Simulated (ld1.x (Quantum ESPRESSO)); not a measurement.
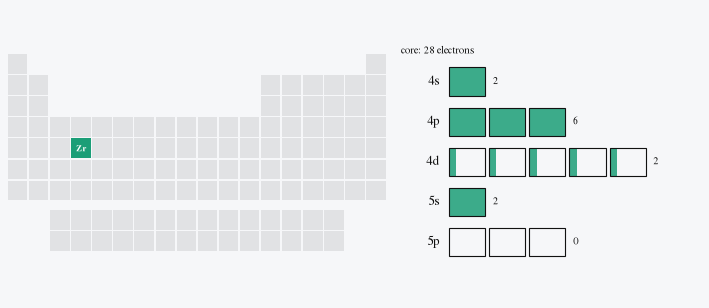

Left, the place of zirconium in the periodic table; right, the valence shells of the reference configuration: a box for each of the 2l + 1 orbitals, shaded by the share of the shell that is filled, with the electron count at the right.

**Zr: pseudopotential generation (part 1 of 2)**

- system: zirconium (Zr, Z = 40), core [Ar] 3d10, reference valence 4s2 4p6 4d2 5s2 5p0, valence charge 12.
- method: RRKJ potential, LDA (PZ), fully relativistic, made with ld1.x (Quantum ESPRESSO) 7.5

### Input
```
 &input
   title='Zr', zed=40., rel=2, dft='PZ', iswitch=3,
   config='[Kr] 4d2 4f-2 5s2 5p0', rel_dist='average',
   nld=7, rlderiv=2.95, eminld=-6.0, emaxld=5.0, deld=0.02
 /
 &inputp
   pseudotype=2, tm=.false., rho0=0.01, lloc=-1, rcloc=1.25,
   nlcc=.true., new_core_ps=.true., rcore=0.95,
   file_pseudopw='Zr.UPF', file_wfcaegen='ae.wfc', file_wfcncgen='nc.wfc', file_beta='beta', file_chi='chi'
 /
4
4S  1  0   2.00   0.00  1.50  1.50  0.0
4P  2  1   6.00   0.00  1.35  1.35  0.0
4D  3  2   2.00   0.00  2.70  2.70  0.0
4F  4  3  -2.00  -0.10  2.35  2.35  0.0
 &test
   configts(1)='4s2 4p6 4d2 5s2 5p0'
 /
```

### Input of the test run
```
 &input
   title='Zr', zed=40., rel=2, dft='PZ', iswitch=2,
   config='[Kr] 4d2 4f-2 5s2 5p0', rel_dist='average'
 /
 &test
   file_pseudo='Zr.UPF', nconf=8,
   configts(1)='4s2 4p6 4d2 5s2 5p0',
   configts(2)='4s2 4p6 4d2 5s1 5p0',
   configts(3)='4s2 4p6 4d2 5s0 5p0',
   configts(4)='4s2 4p6 4d1 5s0 5p0',
   configts(5)='4s2 4p6 4d2 5s1 5p1',
   configts(6)='4s2 4p6 4d0 5s0 5p0',
   configts(7)='4s2 4p6 4d1 5s2 5p1',
   configts(8)='4s2 4p6 4d3 5s0 5p0'
 /
```

Hardware: 1 CPU thread, shared host.

Command:
```bash
ld1.x < Zr.in > Zr.out
```

### Log
```
     Program LD1 v.7.5
     --------------------------- All-electron run ----------------------------

     Zr
     dirac relativistic calculation

     atomic number is 40.00
     dft =PZ   lsd =0 sic =0 latt =0  beta=0.20 tr2=1.0E-14
     Exchange-correlation= PZ
                           (   1   1   0   0   0   0   0)
     mesh =1225 r(mesh) = 100.59681 a.u. xmin = -7.00 dx = 0.01250
     1 Ry =  13.60569312 eV, c = 137.03599908

     n l j   nl                  e(Ry)          e(Ha)          e(eV)
     Spin orbit split results
     1 0 0.5 1S 1( 2.00)     -1307.6336      -653.8168    -17791.2621
     2 0 0.5 2S 1( 2.00)      -181.1946       -90.5973     -2465.2782
     2 1 0.5 2P 1( 2.00)      -165.9912       -82.9956     -2258.4247
     2 1 1.5 2P 1( 4.00)      -159.6919       -79.8459     -2172.7186
     3 0 0.5 3S 1( 2.00)       -29.6504       -14.8252      -403.4147
     3 1 0.5 3P 1( 2.00)       -23.9881       -11.9940      -326.3741
     3 1 1.5 3P 1( 4.00)       -22.9836       -11.4918      -312.7081
     4 0 0.5 4S 1( 2.00)        -4.0048        -2.0024       -54.4877
     4 1 0.5 4P 1( 2.00)        -2.4783        -1.2391       -33.7187
     4 1 1.5 4P 1( 4.00)        -2.3456        -1.1728       -31.9138
     3 2 1.5 3D 1( 4.00)       -12.9599        -6.4800      -176.3286
     3 2 2.5 3D 1( 6.00)       -12.7762        -6.3881      -173.8297
     4 2 1.5 4D 1( 0.80)        -0.2804        -0.1402        -3.8154
     4 2 2.5 4D 1( 1.20)        -0.2709        -0.1354        -3.6858
     5 0 0.5 5S 1( 2.00)        -0.3377        -0.1689        -4.5948
     5 1 0.5 5P 1( 0.00)        -0.1193        -0.0596        -1.6227
     5 1 1.5 5P 1( 0.00)        -0.1115        -0.0558        -1.5172
     Averaged results
     1 0     1S 1( 2.00)     -1307.6336      -653.8168    -17791.2621
     2 0     2S 1( 2.00)      -181.1946       -90.5973     -2465.2782
     2 1     2P 1( 6.00)      -161.7916       -80.8958     -2201.2873
     3 0     3S 1( 2.00)       -29.6504       -14.8252      -403.4147
     3 1     3P 1( 6.00)       -23.3184       -11.6592      -317.2634
     4 0     4S 1( 2.00)        -4.0048        -2.0024       -54.4877
     4 1     4P 1( 6.00)        -2.3898        -1.1949       -32.5154
     3 2     3D 1(10.00)       -12.8497        -6.4249      -174.8292
     4 2     4D 1( 2.00)        -0.2747        -0.1374        -3.7376
     4 3     4F 1( 0.00)        -0.1930        -0.0965        -2.6256
     5 0     5S 1( 2.00)        -0.3377        -0.1689        -4.5948
     5 1     5P 1( 0.00)        -0.1141        -0.0570        -1.5523

     final scf error:  6.3E-15 reached in  39 iterations

     Etot =   -7190.041403 Ry,   -3595.020702 Ha,  -97825.496873 eV

     Ekin =    7428.157648 Ry,    3714.078824 Ha,  101065.233433 eV
     Encl =  -17360.037618 Ry,   -8680.018809 Ha, -236195.344432 eV
     Eh   =    2962.011889 Ry,    1481.005945 Ha,   40300.224791 eV
     Exc  =    -220.173323 Ry,    -110.086661 Ha,   -2995.610665 eV

     normalization and overlap integrals

     s(1S/1S) =  1.000000  <r> =   0.0371  <r2> =    0.0019  r(max) =   0.0241
     s(2S/2S) =  1.000000  <r> =   0.1625  <r2> =    0.0312  r(max) =   0.1368
     s(2P/2P) =  1.000000  <r> =   0.1387  <r2> =    0.0236  r(max) =   0.1066
     s(2P/2P) =  1.000000  <r> =   0.1431  <r2> =    0.0250  r(max) =   0.1107
     s(3S/3S) =  1.000000  <r> =   0.4592  <r2> =    0.2420  r(max) =   0.4111
     s(3P/3P) =  1.000000  <r> =   0.4555  <r2> =    0.2422  r(max) =   0.3960
     s(3P/3P) =  1.000000  <r> =   0.4661  <r2> =    0.2533  r(max) =   0.4060
     s(4S/4S) =  1.000000  <r> =   1.2118  <r2> =    1.6679  r(max) =   1.0764
     s(4P/4P) =  1.000000  <r> =   1.3475  <r2> =    2.0880  r(max) =   1.1602
     s(4P/4P) =  1.000000  <r> =   1.3796  <r2> =    2.1893  r(max) =   1.1896
     s(3D/3D) =  1.000000  <r> =   0.4507  <r2> =    0.2460  r(max) =   0.3451
     s(3D/3D) =  1.000000  <r> =   0.4543  <r2> =    0.2498  r(max) =   0.3495
     s(4D/4D) =  1.000000  <r> =   2.2799  <r2> =    6.5047  r(max) =   1.6058
     s(4D/4D) =  1.000000  <r> =   2.3087  <r2> =    6.6770  r(max) =   1.6260
     s(5S/5S) =  1.000000  <r> =   3.6942  <r2> =   15.5917  r(max) =   3.1147
     s(5P/5P) =  1.000000  <r> =   4.9805  <r2> =   28.7733  r(max) =   4.0496
     s(5P/5P) =  1.000000  <r> =   5.1082  <r2> =   30.2670  r(max) =   4.1521

     ------------------------ End of All-electron run ------------------------

     --------------------- Generating NC pseudopotential ---------------------

      Generating local potential from pseudized AE potential:
      Matching radius rcloc =   1.2500

      Local pseudo, rcloc= 1.235 Estimated cut-off energy=    16.10 Ry

      Computing core charge for nlcc:

       r > 0.96 : true rho core
      Core charge pseudized with two Bessel functions
      Integrated core pseudo-charge :  10.35

     Fully relativistic calculation: |psi|^2

     Wfc 4S LC norm =  0.99976170 SC norm =  0.00023828 missing  0.00000002

     Wfc 4P LC norm =  0.99980517 SC norm =  0.00019479 missing  0.00000004

     Wfc 4P LC norm =  0.99981292 SC norm =  0.00018693 missing  0.00000015

     Wfc 4D LC norm =  0.99992185 SC norm =  0.00007813 missing  0.00000002

     Wfc 4D LC norm =  0.99992352 SC norm =  0.00007347 missing  0.00000301

      Wfc   4S  rcut= 1.509  Estimated cut-off energy=       22.31 Ry
      Using 4 Bessel functions for this wfc, rho(0) = 0.010
      This function has    0 nodes for 0 < r <    1.509

      Wfc   4P  rcut= 1.365  Estimated cut-off energy=       94.76 Ry
      This function has    0 nodes for 0 < r <    1.365

      Wfc   4P  rcut= 1.365  Estimated cut-off energy=       94.55 Ry
      This function has    0 nodes for 0 < r <    1.365

      Wfc   4D  rcut= 2.681  Estimated cut-off energy=       32.56 Ry
      This function has    0 nodes for 0 < r <    2.681

      Wfc   4D  rcut= 2.681  Estimated cut-off energy=       32.55 Ry
      This function has    0 nodes for 0 < r <    2.681

      Wfc   4F  rcut= 2.366  Estimated cut-off energy=       50.09 Ry
      This function has    0 nodes for 0 < r <    2.366

      Wfc   4F  rcut= 2.366  Estimated cut-off energy=       50.09 Ry
      This function has    0 nodes for 0 < r <    2.366

     ------------------- End of pseudopotential generation -------------------

     --------------------------- All-electron run ----------------------------

     Zr
     dirac relativistic calculation

     atomic number is 40.00
     dft =PZ   lsd =0 sic =0 latt =0  beta=0.20 tr2=1.0E-14
     Exchange-correlation= PZ
                           (   1   1   0   0   0   0   0)
     mesh =1225 r(mesh) = 100.59681 a.u. xmin = -7.00 dx = 0.01250
     1 Ry =  13.60569312 eV, c = 137.03599908

     n l j   nl                  e(Ry)          e(Ha)          e(eV)
     Spin orbit split results
     1 0 0.5 1S 1( 2.00)     -1307.6336      -653.8168    -17791.2621
     2 0 0.5 2S 1( 2.00)      -181.1946       -90.5973     -2465.2782
     2 1 0.5 2P 1( 2.00)      -165.9912       -82.9956     -2258.4247
     2 1 1.5 2P 1( 4.00)      -159.6919       -79.8459     -2172.7186
     3 0 0.5 3S 1( 2.00)       -29.6504       -14.8252      -403.4147
     3 1 0.5 3P 1( 2.00)       -23.9881       -11.9940      -326.3741
     3 1 1.5 3P 1( 4.00)       -22.9836       -11.4918      -312.7081
     4 0 0.5 4S 1( 2.00)        -4.0048        -2.0024       -54.4877
     4 1 0.5 4P 1( 2.00)        -2.4783        -1.2391       -33.7187
     4 1 1.5 4P 1( 4.00)        -2.3456        -1.1728       -31.9138
     3 2 1.5 3D 1( 4.00)       -12.9599        -6.4800      -176.3286
     3 2 2.5 3D 1( 6.00)       -12.7762        -6.3881      -173.8297
     4 2 1.5 4D 1( 0.80)        -0.2804        -0.1402        -3.8154
     4 2 2.5 4D 1( 1.20)        -0.2709        -0.1354        -3.6858
     5 0 0.5 5S 1( 2.00)        -0.3377        -0.1689        -4.5948
     5 1 0.5 5P 1( 0.00)        -0.1193        -0.0596        -1.6227
     5 1 1.5 5P 1( 0.00)        -0.1115        -0.0558        -1.5172
     Averaged results
     1 0     1S 1( 2.00)     -1307.6336      -653.8168    -17791.2621
     2 0     2S 1( 2.00)      -181.1946       -90.5973     -2465.2782
     2 1     2P 1( 6.00)      -161.7916       -80.8958     -2201.2873
     3 0     3S 1( 2.00)       -29.6504       -14.8252      -403.4147
     3 1     3P 1( 6.00)       -23.3184       -11.6592      -317.2634
     4 0     4S 1( 2.00)        -4.0048        -2.0024       -54.4877
     4 1     4P 1( 6.00)        -2.3898        -1.1949       -32.5154
     3 2     3D 1(10.00)       -12.8497        -6.4249      -174.8292
     4 2     4D 1( 2.00)        -0.2747        -0.1374        -3.7376
     4 3     4F 1( 0.00)        -0.1930        -0.0965        -2.6256
     5 0     5S 1( 2.00)        -0.3377        -0.1689        -4.5948
     5 1     5P 1( 0.00)        -0.1141        -0.0570        -1.5523

     final scf error:  6.3E-15 reached in  39 iterations

     Etot =   -7190.041403 Ry,   -3595.020702 Ha,  -97825.496873 eV

     Ekin =    7428.157648 Ry,    3714.078824 Ha,  101065.233433 eV
     Encl =  -17360.037618 Ry,   -8680.018809 Ha, -236195.344432 eV
     Eh   =    2962.011889 Ry,    1481.005945 Ha,   40300.224791 eV
     Exc  =    -220.173323 Ry,    -110.086661 Ha,   -2995.610665 eV

     normalization and overlap integrals

     s(1S/1S) =  1.000000  <r> =   0.0371  <r2> =    0.0019  r(max) =   0.0241
     s(2S/2S) =  1.000000  <r> =   0.1625  <r2> =    0.0312  r(max) =   0.1368
     s(2P/2P) =  1.000000  <r> =   0.1387  <r2> =    0.0236  r(max) =   0.1066
     s(2P/2P) =  1.000000  <r> =   0.1431  <r2> =    0.0250  r(max) =   0.1107
     s(3S/3S) =  1.000000  <r> =   0.4592  <r2> =    0.2420  r(max) =   0.4111
     s(3P/3P) =  1.000000  <r> =   0.4555  <r2> =    0.2422  r(max) =   0.3960
     s(3P/3P) =  1.000000  <r> =   0.4661  <r2> =    0.2533  r(max) =   0.4060
     s(4S/4S) =  1.000000  <r> =   1.2118  <r2> =    1.6679  r(max) =   1.0764
     s(4P/4P) =  1.000000  <r> =   1.3475  <r2> =    2.0880  r(max) =   1.1602
     s(4P/4P) =  1.000000  <r> =   1.3796  <r2> =    2.1893  r(max) =   1.1896
     s(3D/3D) =  1.000000  <r> =   0.4507  <r2> =    0.2460  r(max) =   0.3451
     s(3D/3D) =  1.000000  <r> =   0.4543  <r2> =    0.2498  r(max) =   0.3495
     s(4D/4D) =  1.000000  <r> =   2.2799  <r2> =    6.5047  r(max) =   1.6058
     s(4D/4D) =  1.000000  <r> =   2.3087  <r2> =    6.6770  r(max) =   1.6260
     s(5S/5S) =  1.000000  <r> =   3.6942  <r2> =   15.5917  r(max) =   3.1147
     s(5P/5P) =  1.000000  <r> =   4.9805  <r2> =   28.7733  r(max) =   4.0496
     s(5P/5P) =  1.000000  <r> =   5.1082  <r2> =   30.2670  r(max) =   4.1521

     ------------------------ End of All-electron run ------------------------

     Computing logarithmic derivative in   2.94436
     Computing logarithmic derivative in   2.94436
     Computing the partial wave expansion
     R is outside the sphere for l=    0 j= 0.50
     R is outside the sphere for l=    1 j= 0.50
     R is outside the sphere for l=    1 j= 1.50
     R is outside the sphere for l=    2 j= 1.50
     R is outside the sphere for l=    2 j= 2.50
     R is outside the sphere for l=    3 j= 2.50
     R is outside the sphere for l=    3 j= 3.50

     ---------------------- Testing the pseudopotential ----------------------

     Zr
     dirac relativistic calculation

     atomic number is 40.00   valence charge is 12.00
     dft =PZ   lsd =0 sic =0 latt =0  beta=0.20 tr2=1.0E-14
     mesh =1225 r(mesh) = 100.59681 xmin = -7.00 dx = 0.01250

     n l  j  nl             e AE (Ry)       e PS (Ry)    De AE-PS (Ry)
     1 0 0.5 4S   1( 2.00)       -4.00477       -4.00478        0.00000
     2 1 0.5 4P   1( 2.00)       -2.47828       -2.47828        0.00000
     2 1 1.5 4P   1( 4.00)       -2.34562       -2.34565        0.00002
     3 2 1.5 4D   1( 0.80)       -0.28043       -0.28043       -0.00000
     3 2 2.5 4D   1( 1.20)       -0.27090       -0.27090        0.00000
     2 0 0.5 5S   1( 2.00)       -0.33771       -0.36679        0.02908  !
     3 1 0.5 5P   1( 0.00)       -0.11926       -0.12014        0.00088
     3 1 1.5 5P   1( 0.00)       -0.11151       -0.11234        0.00083

     eps = 4.6E-15  iter = 16

     Etot =   -7190.041403 Ry,   -3595.020702 Ha,  -97825.496873 eV
     Etotps =  -116.541066 Ry,     -58.270533 Ha,   -1585.621982 eV

     Ekin =      29.147575 Ry,      14.573788 Ha,     396.572966 eV
     Encl =    -200.373500 Ry,    -100.186750 Ha,   -2726.220357 eV
     Ehrt =      74.294284 Ry,      37.147142 Ha,    1010.825233 eV
     Ecxc =     -35.072819 Ry,     -17.536410 Ha,    -477.190014 eV
     (Ecc =     -21.289183 Ry,     -10.644592 Ha,    -289.654092 eV)
     Epseu=      15.463394 Ry,       7.731697 Ha,     210.390190 eV

     ---------------------- End of pseudopotential test ----------------------
```

### Output of the test run (extracts)
```
     ---------------------- Testing the pseudopotential ----------------------

     Zr
     dirac relativistic calculation

     atomic number is 40.00   valence charge is 12.00
     dft =PZ   lsd =0 sic =0 latt =0  beta=0.20 tr2=1.0E-14
     mesh =1225 r(mesh) = 100.59681 xmin = -7.00 dx = 0.01250

     n l  j  nl             e AE (Ry)       e PS (Ry)    De AE-PS (Ry)
     1 0 0.5 4S   1( 2.00)       -4.00477       -4.00478        0.00000
     2 1 0.5 4P   1( 2.00)       -2.47828       -2.47828        0.00000
     2 1 1.5 4P   1( 4.00)       -2.34562       -2.34565        0.00003
     3 2 1.5 4D   1( 0.80)       -0.28043       -0.28043       -0.00000
     3 2 2.5 4D   1( 1.20)       -0.27090       -0.27090        0.00000
     2 0 0.5 5S   1( 2.00)       -0.33771       -0.36679        0.02908  !
     3 1 0.5 5P   1( 0.00)       -0.11926       -0.12014        0.00088
     3 1 1.5 5P   1( 0.00)       -0.11151       -0.11234        0.00083

     eps = 3.6E-15  iter = 18

     Etot =   -7190.041403 Ry,   -3595.020702 Ha,  -97825.496873 eV
     Etotps =  -116.541068 Ry,     -58.270534 Ha,   -1585.622004 eV

     Ekin =      29.147574 Ry,      14.573787 Ha,     396.572947 eV
     Encl =    -200.373500 Ry,    -100.186750 Ha,   -2726.220357 eV
     Ehrt =      74.294285 Ry,      37.147142 Ha,    1010.825237 eV
     Ecxc =     -35.072819 Ry,     -17.536410 Ha,    -477.190014 eV
     (Ecc =     -21.289183 Ry,     -10.644592 Ha,    -289.654092 eV)
     Epseu=      15.463393 Ry,       7.731697 Ha,     210.390184 eV

     ---------------------- End of pseudopotential test ----------------------

     ---------------------- Testing the pseudopotential ----------------------

     Zr
     dirac relativistic calculation

     atomic number is 40.00   valence charge is 12.00
     dft =PZ   lsd =0 sic =0 latt =0  beta=0.20 tr2=1.0E-14
     mesh =1225 r(mesh) = 100.59681 xmin = -7.00 dx = 0.01250

     n l  j  nl             e AE (Ry)       e PS (Ry)    De AE-PS (Ry)
     1 0 0.5 4S   1( 2.00)       -4.50132       -4.54071        0.03939  !
     2 1 0.5 4P   1( 2.00)       -2.97451       -3.01108        0.03657  !
     2 1 1.5 4P   1( 4.00)       -2.84174       -2.87773        0.03600  !
     3 2 1.5 4D   1( 0.80)       -0.75502       -0.78496        0.02994  !
     3 2 2.5 4D   1( 1.20)       -0.74461       -0.77448        0.02988  !
     2 0 0.5 5S   1( 1.00)       -0.75130       -0.82153        0.07023  !
     3 1 0.5 5P   1( 0.00)       -0.48184       -0.51305        0.03120  !
     3 1 1.5 5P   1( 0.00)       -0.46920       -0.50038        0.03119  !

     eps = 4.2E-15  iter = 15

     Etot =   -7189.501048 Ry,   -3594.750524 Ha,  -97818.144960 eV
     Etotps =  -115.952597 Ry,     -57.976298 Ha,   -1577.615448 eV
     dEtot_ae =       0.540356 Ry
     dEtot_ps =       0.588471 Ry,   Delta E=      -0.048115 Ry

     Ekin =      29.068477 Ry,      14.534239 Ha,     395.496781 eV
     Encl =    -193.685068 Ry,     -96.842534 Ha,   -2635.219601 eV
     Ehrt =      68.281894 Ry,      34.140947 Ha,     929.022494 eV
     Ecxc =     -34.598133 Ry,     -17.299067 Ha,    -470.731583 eV
     (Ecc =     -21.289183 Ry,     -10.644592 Ha,    -289.654092 eV)
     Epseu=      14.980234 Ry,       7.490117 Ha,     203.816461 eV

     ---------------------- End of pseudopotential test ----------------------

     ---------------------- Testing the pseudopotential ----------------------

     Zr
     dirac relativistic calculation

     atomic number is 40.00   valence charge is 12.00
     dft =PZ   lsd =0 sic =0 latt =0  beta=0.20 tr2=1.0E-14
     mesh =1225 r(mesh) = 100.59681 xmin = -7.00 dx = 0.01250

     n l  j  nl             e AE (Ry)       e PS (Ry)    De AE-PS (Ry)
     1 0 0.5 4S   1( 2.00)       -5.07714       -5.18029        0.10315  !
     2 1 0.5 4P   1( 2.00)       -3.54824       -3.64255        0.09430  !
     2 1 1.5 4P   1( 4.00)       -3.41493       -3.50741        0.09248  !
     3 2 1.5 4D   1( 0.80)       -1.29399       -1.37038        0.07640  !
     3 2 2.5 4D   1( 1.20)       -1.28248       -1.35877        0.07628  !
     2 0 0.5 5S   1( 0.00)       -1.19595       -1.34368        0.14772  !
     3 1 0.5 5P   1( 0.00)       -0.87538       -0.96779        0.09241  !
     3 1 1.5 5P   1( 0.00)       -0.85753       -0.95047        0.09294  !

     eps = 3.2E-15  iter = 12

     Etot =   -7188.527840 Ry,   -3594.263920 Ha,  -97804.903791 eV
     Etotps =  -114.875977 Ry,     -57.437989 Ha,   -1562.967293 eV
     dEtot_ae =       1.513564 Ry
     dEtot_ps =       1.665091 Ry,   Delta E=      -0.151527 Ry

     Ekin =      28.708573 Ry,      14.354286 Ha,     390.600032 eV
     Encl =    -185.346329 Ry,     -92.673165 Ha,   -2521.765279 eV
     Ehrt =      61.736104 Ry,      30.868052 Ha,     839.962482 eV
     Ecxc =     -33.997235 Ry,     -16.998617 Ha,    -462.555943 eV
     (Ecc =     -21.289183 Ry,     -10.644592 Ha,    -289.654092 eV)
     Epseu=      14.022910 Ry,       7.011455 Ha,     190.791415 eV

     ---------------------- End of pseudopotential test ----------------------

     ---------------------- Testing the pseudopotential ----------------------

     Zr
     dirac relativistic calculation

     atomic number is 40.00   valence charge is 12.00
     dft =PZ   lsd =0 sic =0 latt =0  beta=0.20 tr2=1.0E-14
     mesh =1225 r(mesh) = 100.59681 xmin = -7.00 dx = 0.01250

     n l  j  nl             e AE (Ry)       e PS (Ry)    De AE-PS (Ry)
     1 0 0.5 4S   1( 2.00)       -5.99813       -6.09890        0.10077  !
     2 1 0.5 4P   1( 2.00)       -4.45036       -4.54453        0.09417  !
     2 1 1.5 4P   1( 4.00)       -4.31255       -4.40541        0.09286  !
     3 2 1.5 4D   1( 0.40)       -2.09380       -2.17436        0.08056  !
     3 2 2.5 4D   1( 0.60)       -2.07988       -2.16064        0.08076  !
     2 0 0.5 5S   1( 0.00)       -1.79165       -2.01890        0.22725  !
     3 1 0.5 5P   1( 0.00)       -1.40587       -1.53576        0.12989  !
     3 1 1.5 5P   1( 0.00)       -1.38099       -1.51222        0.13124  !

     eps = 1.6E-15  iter =  9

     Etot =   -7186.850769 Ry,   -3593.425385 Ha,  -97782.086087 eV
     Etotps =  -113.119186 Ry,     -56.559593 Ha,   -1539.064938 eV
     dEtot_ae =       3.190634 Ry
     dEtot_ps =       3.421881 Ry,   Delta E=      -0.231247 Ry

     Ekin =      26.724284 Ry,      13.362142 Ha,     363.602411 eV
     Encl =    -173.987666 Ry,     -86.993833 Ha,   -2367.222790 eV
     Ehrt =      53.089902 Ry,      26.544951 Ha,     722.324919 eV
     Ecxc =     -33.163339 Ry,     -16.581670 Ha,    -451.210218 eV
     (Ecc =     -21.289183 Ry,     -10.644592 Ha,    -289.654092 eV)
     Epseu=      14.217632 Ry,       7.108816 Ha,     193.440741 eV

     ---------------------- End of pseudopotential test ----------------------
```

(Continued in part 2.) Outcome of the run: generated, with a spurious state above the valence levels; the Bessel test doesn't meet the 4d3/2 level; the pseudo-atom misses its reference levels by up to 0.40 eV (5s, which has no pseudo-wave of its own).

Run time: the run behind this needed 1.8 s on one thread (processor not recorded).
